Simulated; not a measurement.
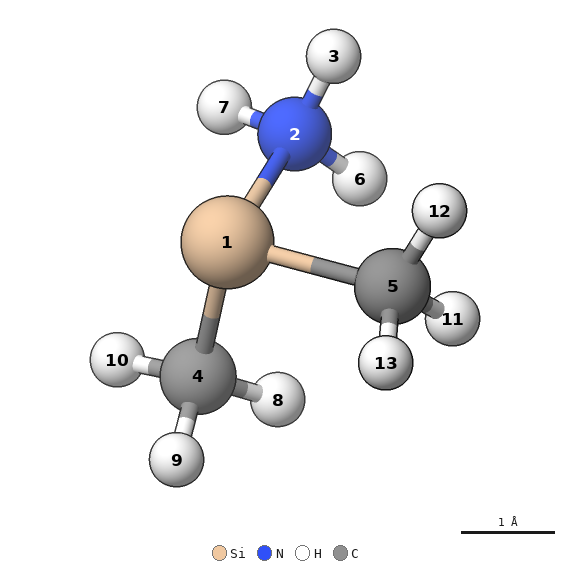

Computed geometry: PBE0-D4/def2-TZVP optimisation. No frequency run is at hand to confirm it as a minimum.

What are the angles N2–Si1–C4, C4–Si1–C5, Si1–N2–H6, Si1–N2–H3, Si1–C4–H8, Si1–C4–H10, Si1–C4–H9?

| angle | degrees |
| --- | --- |
| N2–Si1–C4 | 91.2 |
| C4–Si1–C5 | 98.5 |
| Si1–N2–H6 | 112.3 |
| Si1–N2–H3 | 109.8 |
| Si1–C4–H8 | 114.4 |
| Si1–C4–H10 | 112.4 |
| Si1–C4–H9 | 108.1 |

The PBE0-D4/def2-TZVP run behind this (13 atoms in its input) took 23 s of wall time on 4 threads (processor not recorded). The program was a development build.
